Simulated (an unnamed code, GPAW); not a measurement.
# Work function of Si/Al(111) at several levels, part 2 of 3

How far do functional and basis move the work function of Si/Al(111)?

GPAW 26.7.0 and the unnamed code; unnamed-code plane waves; slab in vacuum with a dipole correction, relaxation; PAW set soft_1 (the session's first sound run).

So far: Starting point; Relaxing the atoms.

**2. Relaxing the atoms (continued)**

The electrostatic potential energy of an electron (with the applied field's), less the Fermi level, planar mean oscillates, so the rows of the table below give means over windows of 2.28 Å about each position, cut where the curve ends. Its maxima inside the range that stand out by 2 % of the span (Å: eV): 7.0: -5.41, 8.1: -0.522, 9.4: -5.59, 10.5: -0.670, 11.7: -5.56, 12.8: -0.441, 14.0: -5.44, 15.1: -1.04, 22.2: 4.78. Its minima: 6.7: -6.05, 7.4: -6.10, 9.0: -6.18, 9.7: -6.21, 11.3: -6.17, 12.0: -6.15, 13.7: -6.12, 14.4: -6.03, 15.7: -3.52.

Table of electrostatic potential energy of an electron (with the applied field's), less the Fermi level, planar mean by z; means over each step:

```
z (Å)  electrostatic potential energy of an electron (with the applied field's), less the Fermi level, planar mean (eV)
 1.14                                                                                                              4.12
 3.42                                                                                                              4.06
 5.70                                                                                                             0.266
 7.98                                                                                                             -4.04
10.26                                                                                                             -4.16
12.54                                                                                                             -4.03
14.82                                                                                                             -3.92
17.10                                                                                                              1.99
19.38                                                                                                              4.77
21.66                                                                                                              4.75
```

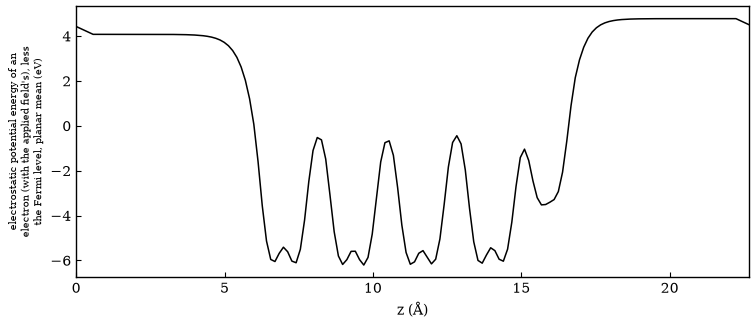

Electrostatic potential energy of an electron (with the applied field's), less the Fermi level, planar mean, plotted against z.

Table of valence density, planar mean by z:

```
z (Å)  valence density, planar mean (e/Å³)
    2                               8.1e-6
    4                              0.00104
    6                                0.104
    8                                0.176
   10                                0.186
   12                                0.181
   14                                0.182
   16                                0.143
   18                              0.00470
   20                               2.1e-5
   22                                    0
```

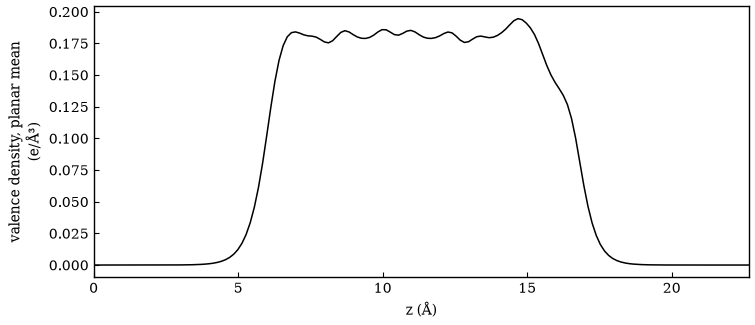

Valence density, planar mean against z.

The relaxation lowered the energy of the cell by 0.317 eV.

**3. Plane waves, PBE**

The work function is the vacuum plateau of the electrostatic potential less the Fermi level; a dipole layer lets the two faces have plateaus of their own.

This step: GPAW, PAW setups; slab in vacuum (GPAW 26.7.0).

The input, run.py:

```python
import json
import numpy as np
from ase import Atoms
from gpaw import GPAW, PW

slab = Atoms(
    ['Al', 'Al', 'Al', 'Al', 'Al', 'Al', 'Al', 'Al', 'Al', 'Al', 'Al', 'Al', 'Al', 'Al', 'Al', 'Al', 'Si', 'Si'],
    positions=[
        [-0.00000, 0.00000, 7.00000],
        [1.43189, 0.82670, 9.33827],
        [2.86378, 1.64745, 11.68422],
        [-0.00000, -0.06612, 13.97868],
        [1.43189, 2.48011, 7.00000],
        [2.86378, 3.30681, 9.33827],
        [4.29567, 4.12485, 11.61636],
        [1.43189, 2.53213, 14.00853],
        [2.86378, 0.00000, 7.00000],
        [4.29567, 0.82670, 9.33827],
        [5.72756, 1.64745, 11.68422],
        [2.86378, -0.06612, 13.97868],
        [4.29567, 2.48011, 7.00000],
        [5.72756, 3.30681, 9.33827],
        [7.15946, 4.12485, 11.61636],
        [4.29567, 2.53213, 14.00853],
        [1.43189, 0.90957, 15.93332],
        [4.29567, 0.90957, 15.93332]],
    cell=[[5.72756, 0.0, 0.0], [2.86378, 4.96022, 0.0], [0.0, 0.0, 22.80376]],
    pbc=[True, True, False])

slab.calc = GPAW(mode=PW(400), xc='PBE', kpts={'size': (7, 7, 1), 'gamma': True},
                 occupations={'name': 'fermi-dirac', 'width': 0.1}, nbands='200%',
                 convergence={'density': 1e-05}, maxiter=200,
                 poissonsolver={'dipolelayer': 'xy'},
                 symmetry={'tolerance': 1e-3}, txt='slab.txt')
result = {}
energy = slab.get_potential_energy()
fermi = slab.calc.get_fermi_level()
v = slab.calc.get_electrostatic_potential().mean((0, 1)) - fermi
n = slab.calc.get_pseudo_density().mean((0, 1))
L = slab.cell[2, 2]
z = np.arange(len(v)) * L / len(v)
low, high = slab.positions[:, 2].min(), slab.positions[:, 2].max()
below, above = np.interp([low - 4.8, high + 4.8], z, v)
slopes = [np.interp(x, z, np.gradient(v, z)) for x in (low - 4.8, high + 4.8)]
eps = np.array([[slab.calc.get_eigenvalues(k, s) for k in range(len(slab.calc.get_ibz_k_points()))]
                for s in range(slab.calc.get_number_of_spins())]) - fermi
top, bottom = eps[eps < 0].max(), eps[eps > 0].min()
dipole = slab.get_dipole_moment()[2]
print(f'energy {energy:.4f} eV, Fermi level {fermi:.4f} eV, dipole {dipole:.5f} e A')
print(f'potential 4.8 A off the faces, from the Fermi level: lower {below:.4f} eV, upper {above:.4f} eV')
print(f'slope of the potential there: lower {slopes[0]:.5f}, upper {slopes[1]:.5f} eV/A')
print(f'nearest levels on the mesh: {top:.4f} and {bottom:.4f} eV')
print('magnetic moment', round(slab.get_magnetic_moment(), 3))
result.update(energy=energy, fermi=fermi, dipole=dipole, below=below, above=above, slopes=slopes, edges=[top, bottom],
              z=z.tolist(), v=v.tolist(), n=n.tolist(), positions=slab.positions.tolist(),
              forces=slab.get_forces(apply_constraint=False).tolist(), moments=slab.get_magnetic_moments().tolist())
json.dump(result, open('result.json', 'w'))
```

The run is started by

```bash
OMP_NUM_THREADS=1 OPENBLAS_NUM_THREADS=1 python run.py
```

Numbers of over 12 decimals in the logs are rounded to 6 here.

The log of the run:

```text
energy -66.4003 eV, Fermi level 0.9316 eV, dipole -0.10964 e A
potential 4.8 A off the faces, from the Fermi level: lower 4.0789 eV, upper 4.7770 eV
slope of the potential there: lower -0.00102, upper 0.00025 eV/A
nearest levels on the mesh: -0.0082 and 0.0075 eV
magnetic moment 0.0
```

This step gave:

| Item | Value |
| --- | --- |
| dipole along the normal | -0.1096 e·Å |
| levels nearest the Fermi level on the mesh | -0.008230, 0.007502 eV from the Fermi level |
| upper work function | 4.777 eV |
| lower work function | 4.079 eV |

The electrostatic potential energy of an electron (without an applied field's), less the Fermi level, planar mean oscillates, so the rows of the table below give means over windows of 2.32 Å about each position, cut where the curve ends. Its maxima inside the range that stand out by 2 % of the span (Å: eV): 8.1: -0.522, 10.5: -0.659, 12.8: -0.481, 15.1: -1.03. Its minima: 7.0: -15.8, 9.3: -15.9, 11.6: -15.9, 14.0: -15.7, 15.9: -7.06.

The electrostatic potential energy of an electron (without an applied field's), less the Fermi level, planar mean by z; means over each step:

```
z (Å)  electrostatic potential energy of an electron (without an applied field's), less the Fermi level, planar mean (eV)
 1.16                                                                                                                4.11
 3.48                                                                                                                4.05
 5.80                                                                                                               -1.49
 8.12                                                                                                               -7.03
10.44                                                                                                               -7.25
12.76                                                                                                               -6.98
15.08                                                                                                               -6.24
17.40                                                                                                                2.97
19.72                                                                                                                4.77
22.04                                                                                                                4.76
```

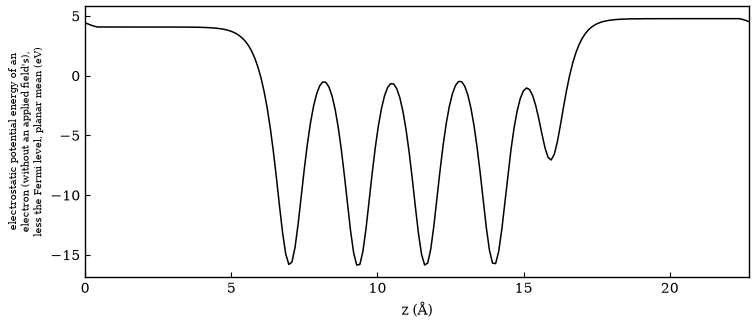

Electrostatic potential energy of an electron (without an applied field's), less the Fermi level, planar mean against z.

The pseudo valence density, planar mean oscillates, so the rows of the table below give means over windows of 1 Å about each position, cut where the curve ends. Its maxima inside the range that stand out by 2 % of the span (Å: e/Å³): 6.5: 0.189, 7.6: 0.196, 8.9: 0.200, 9.9: 0.201, 11.2: 0.199, 12.2: 0.199, 13.5: 0.197, 14.6: 0.209, 16.3: 0.136. Its minima: 7.0: 0.145, 8.0: 0.177, 9.3: 0.142, 10.6: 0.182, 11.6: 0.142, 12.9: 0.176, 13.9: 0.145, 16.0: 0.128.

The pseudo valence density, planar mean by z; means over each step:

```
z (Å)  pseudo valence density, planar mean (e/Å³)
    2                                      1.0e-5
    3                                      1.2e-4
    4                                     0.00140
    5                                      0.0159
    6                                       0.109
    7                                       0.171
    8                                       0.184
    9                                       0.176
   10                                       0.188
   11                                       0.186
   12                                       0.177
   13                                       0.184
   14                                       0.175
   15                                       0.192
   16                                       0.140
   17                                      0.0636
   18                                     0.00640
   19                                      4.4e-4
   20                                      2.9e-5
   21                                      2.0e-6
```

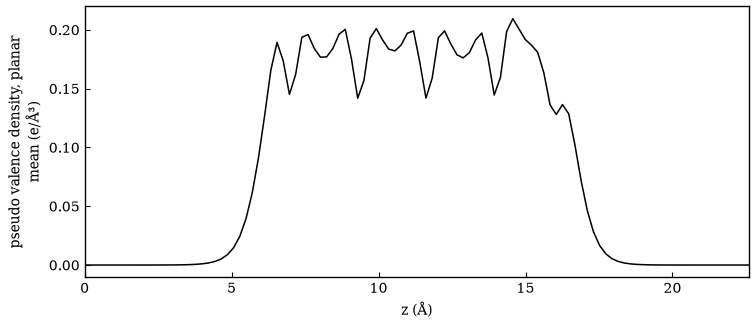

Pseudo valence density, planar mean, plotted against z.

Force by atom:

```
atom  x (eV/Å)  y (eV/Å)  z (eV/Å)   size
 Al1     0.000    -0.024    -0.058  0.063
 Al2     0.000     0.004     0.121  0.121
 Al3     0.000    -0.003     0.006  0.007
 Al4     0.000    -0.001    -0.006  0.006
 Al5     0.000     0.024    -0.060  0.064
 Al6     0.000    -0.005    -0.024  0.024
 Al7     0.000     0.001     0.000  0.001
 Al8     0.000     0.002    -0.005  0.005
 Al9     0.000    -0.024    -0.058  0.063
Al10     0.000     0.004     0.121  0.121
Al11     0.000    -0.003     0.006  0.007
Al12     0.000    -0.001    -0.006  0.006
Al13     0.000     0.024    -0.060  0.064
Al14     0.000    -0.005    -0.024  0.024
Al15     0.000     0.001     0.000  0.001
Al16     0.000     0.002    -0.005  0.005
Si17     0.000     0.002     0.026  0.026
Si18     0.000     0.002     0.026  0.026
```

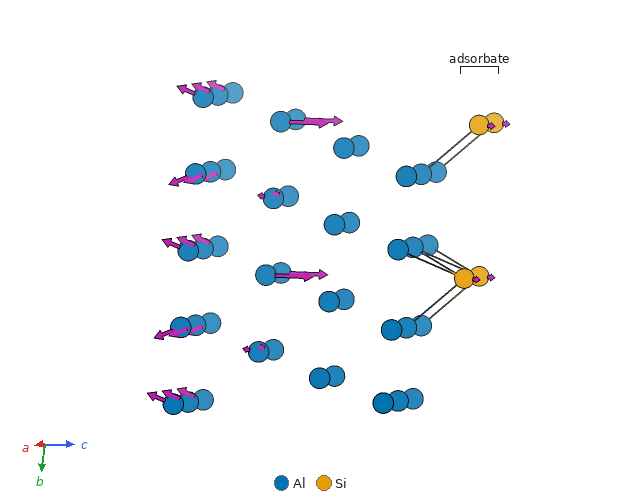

Force as arrows, the longest 0.121 eV/Å. Bonds to atoms that aren't drawn are left out. 1×2×1 cells are drawn. Some periodic images of atoms are drawn too.

The potential is flat to 0.001 eV/Å where it is read, so the vacuum is wide enough. The geometry is the other program's minimum; here the largest force on a free atom is 0.026 eV/Å.

**4. Self-consistent run: xc = "revPBE"**

The same geometry under revPBE, to see how far the functional moves the levels against the vacuum.

run.py, as its differences from that of step 3:

```diff
@@ -29,3 +29,3 @@
 
-slab.calc = GPAW(mode=PW(400), xc='PBE', kpts={'size': (7, 7, 1), 'gamma': True},
+slab.calc = GPAW(mode=PW(400), xc='revPBE', kpts={'size': (7, 7, 1), 'gamma': True},
                  occupations={'name': 'fermi-dirac', 'width': 0.1}, nbands='200%',
```

The log of the run:

```text
energy -62.6424 eV, Fermi level 1.0022 eV, dipole -0.11182 e A
potential 4.8 A off the faces, from the Fermi level: lower 4.0040 eV, upper 4.7159 eV
slope of the potential there: lower -0.00108, upper 0.00027 eV/A
nearest levels on the mesh: -0.0080 and 0.0000 eV
magnetic moment 0.0
```

This step gave:

* dipole along the normal: -0.1118 e·Å
* levels nearest the Fermi level on the mesh: -0.008039, 2.99e-5 eV from the Fermi level
* upper work function: 4.716 eV
* lower work function: 4.004 eV

The electrostatic potential energy of an electron (without an applied field's), less the Fermi level, planar mean oscillates, so the rows of the table below give means over windows of 2.32 Å about each position, cut where the curve ends. Its maxima inside the range that stand out by 2 % of the span (Å: eV): 8.1: -0.585, 10.5: -0.722, 12.8: -0.545, 15.1: -1.09. Its minima: 7.0: -15.9, 9.3: -15.9, 11.6: -15.9, 14.0: -15.8, 15.9: -7.12.

The electrostatic potential energy of an electron (without an applied field's), less the Fermi level, planar mean by z; means over each step:

```
z (Å)  electrostatic potential energy of an electron (without an applied field's), less the Fermi level, planar mean (eV)
 1.16                                                                                                                4.03
 3.48                                                                                                                3.98
 5.80                                                                                                               -1.56
 8.12                                                                                                               -7.11
10.44                                                                                                               -7.33
12.76                                                                                                               -7.06
15.08                                                                                                               -6.31
17.40                                                                                                                2.91
19.72                                                                                                                4.71
22.04                                                                                                                4.70
```

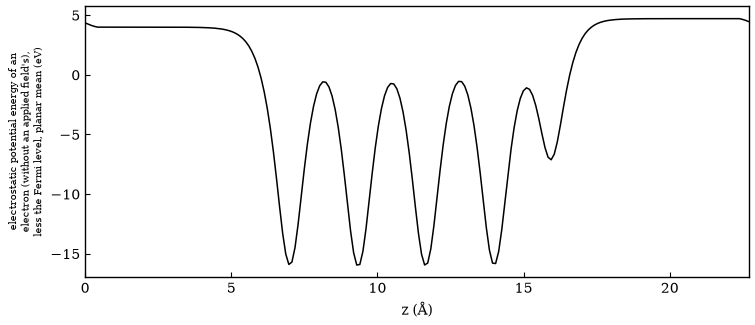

Electrostatic potential energy of an electron (without an applied field's), less the Fermi level, planar mean against z.

The pseudo valence density, planar mean oscillates, so the rows of the table below give means over windows of 2 Å about each position, cut where the curve ends. Its maxima inside the range that stand out by 2 % of the span (Å: e/Å³): 6.5: 0.189, 7.6: 0.196, 8.9: 0.200, 9.9: 0.201, 11.2: 0.198, 12.2: 0.199, 13.5: 0.197, 14.6: 0.209, 16.3: 0.136. Its minima: 7.0: 0.145, 8.0: 0.177, 9.3: 0.142, 10.6: 0.183, 11.6: 0.142, 12.9: 0.177, 13.9: 0.145, 16.0: 0.128.

Table of pseudo valence density, planar mean by z; means over each step:

```
z (Å)  pseudo valence density, planar mean (e/Å³)
    2                                      1.9e-5
    4                                     0.00257
    6                                       0.103
    8                                       0.183
   10                                       0.181
   12                                       0.179
   14                                       0.184
   16                                       0.139
   18                                      0.0124
   20                                      5.9e-5
   22                                      4.6e-7
```

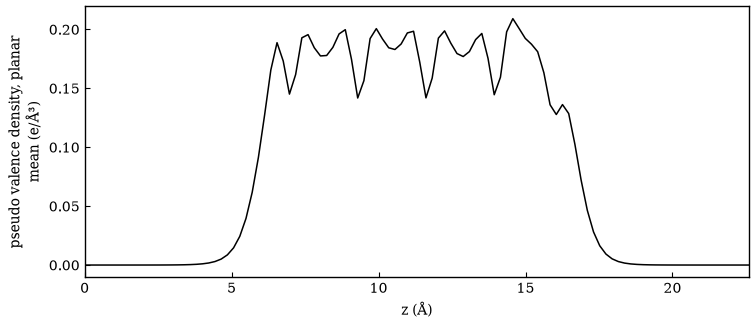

Pseudo valence density, planar mean against z.

Force by atom:

```
atom  x (eV/Å)  y (eV/Å)  z (eV/Å)   size
 Al1     0.000    -0.024    -0.107  0.110
 Al2     0.000     0.005     0.120  0.120
 Al3     0.000    -0.003     0.002  0.004
 Al4     0.000     0.001    -0.004  0.005
 Al5     0.000     0.024    -0.110  0.112
 Al6     0.000    -0.006    -0.027  0.028
 Al7     0.000     0.001     0.001  0.002
 Al8     0.000     0.001     0.006  0.006
 Al9     0.000    -0.024    -0.107  0.110
Al10     0.000     0.005     0.120  0.120
Al11     0.000    -0.003     0.002  0.004
Al12     0.000     0.001    -0.004  0.005
Al13     0.000     0.024    -0.110  0.112
Al14     0.000    -0.006    -0.027  0.028
Al15     0.000     0.001     0.001  0.002
Al16     0.000     0.001     0.006  0.006
Si17     0.000     0.001     0.119  0.119
Si18     0.000     0.001     0.119  0.119
```

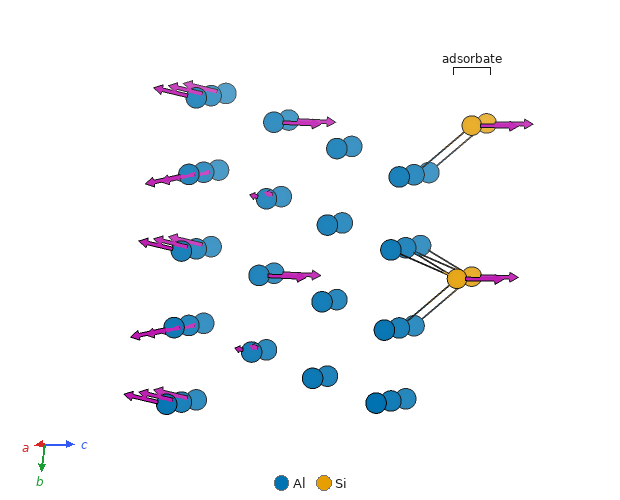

Force as arrows, the longest 0.120 eV/Å. Bonds to atoms that aren't drawn are left out. 1×2×1 cells are drawn. Some periodic images of atoms are drawn too.

The upper face's work function is 4.716 eV, against 4.777 eV in the first plane-wave PBE run at this geometry.

**5. Self-consistent run: xc = "LDA"**

The same geometry under LDA, to see how far the functional moves the levels against the vacuum.

run.py, as its differences from that of step 4:

```diff
@@ -29,3 +29,3 @@
 
-slab.calc = GPAW(mode=PW(400), xc='revPBE', kpts={'size': (7, 7, 1), 'gamma': True},
+slab.calc = GPAW(mode=PW(400), xc='LDA', kpts={'size': (7, 7, 1), 'gamma': True},
                  occupations={'name': 'fermi-dirac', 'width': 0.1}, nbands='200%',
```

The log of the run:

```text
energy -73.8177 eV, Fermi level 0.7577 eV, dipole -0.10694 e A
potential 4.8 A off the faces, from the Fermi level: lower 4.2469 eV, upper 4.9277 eV
slope of the potential there: lower -0.00095, upper 0.00023 eV/A
nearest levels on the mesh: -0.0062 and 0.0154 eV
magnetic moment 0.0
```

This step gave:

```yaml
dipole_along_the_normal: -0.1069 e·Å
levels_nearest_the_fermi_level_on_the_mesh: -0.006241, 0.01542 eV from the Fermi level
upper_work_function: 4.928 eV
lower_work_function: 4.247 eV
```

The upper face's work function is 4.928 eV, against 4.777 eV in the first plane-wave PBE run at this geometry.

**6. Self-consistent run: xc = "RPBE"**

The same geometry under RPBE, to see how far the functional moves the levels against the vacuum.

run.py, as its differences from that of step 5:

```diff
@@ -29,3 +29,3 @@
 
-slab.calc = GPAW(mode=PW(400), xc='LDA', kpts={'size': (7, 7, 1), 'gamma': True},
+slab.calc = GPAW(mode=PW(400), xc='RPBE', kpts={'size': (7, 7, 1), 'gamma': True},
                  occupations={'name': 'fermi-dirac', 'width': 0.1}, nbands='200%',
```

The log of the run:

```text
energy -62.0506 eV, Fermi level 1.0117 eV, dipole -0.11290 e A
potential 4.8 A off the faces, from the Fermi level: lower 4.0040 eV, upper 4.7229 eV
slope of the potential there: lower -0.00113, upper 0.00028 eV/A
nearest levels on the mesh: -0.0016 and 0.0134 eV
magnetic moment 0.0
```

Numbers from this step:

* dipole along the normal: -0.1129 e·Å
* levels nearest the Fermi level on the mesh: -0.001601, 0.01341 eV from the Fermi level
* upper work function: 4.723 eV
* lower work function: 4.004 eV

The electrostatic potential energy of an electron (without an applied field's), less the Fermi level, planar mean oscillates, so the rows of the table below give means over windows of 2.32 Å about each position, cut where the curve ends. Its maxima inside the range that stand out by 2 % of the span (Å: eV): 8.1: -0.602, 10.5: -0.739, 12.8: -0.563, 15.1: -1.10. Its minima: 7.0: -15.9, 9.3: -16.0, 11.6: -16.0, 14.0: -15.8, 15.9: -7.14.

Electrostatic potential energy of an electron (without an applied field's), less the Fermi level, planar mean against z; means over each step:

```
z (Å)  electrostatic potential energy of an electron (without an applied field's), less the Fermi level, planar mean (eV)
 1.16                                                                                                                4.03
 3.48                                                                                                                3.98
 5.80                                                                                                               -1.58
 8.12                                                                                                               -7.13
10.44                                                                                                               -7.35
12.76                                                                                                               -7.08
15.08                                                                                                               -6.33
17.40                                                                                                                2.91
19.72                                                                                                                4.72
22.04                                                                                                                4.70
```

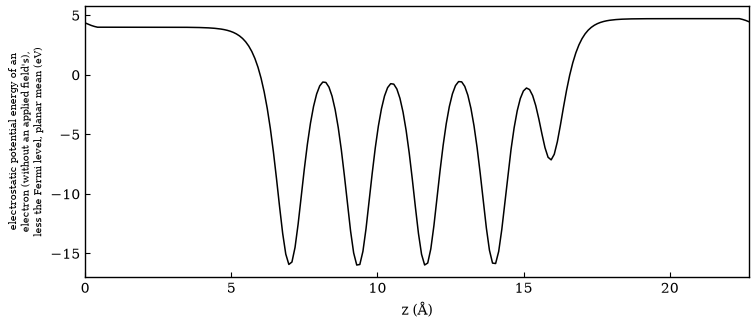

Electrostatic potential energy of an electron (without an applied field's), less the Fermi level, planar mean, plotted against z.

The upper face's work function is 4.723 eV, against 4.777 eV in the first plane-wave PBE run at this geometry.

(Part 2 of 3 ends here.)

[Logs are printed without paths, hosts, clocks, repeated set-up lines and the standing remarks that a program may print on its own settings, such as how far it seeks lower states.]

[Hosts, paths, dates, database ids (printed as entryN), source tags and the programs' standing remarks are cut or masked in the printed files.]
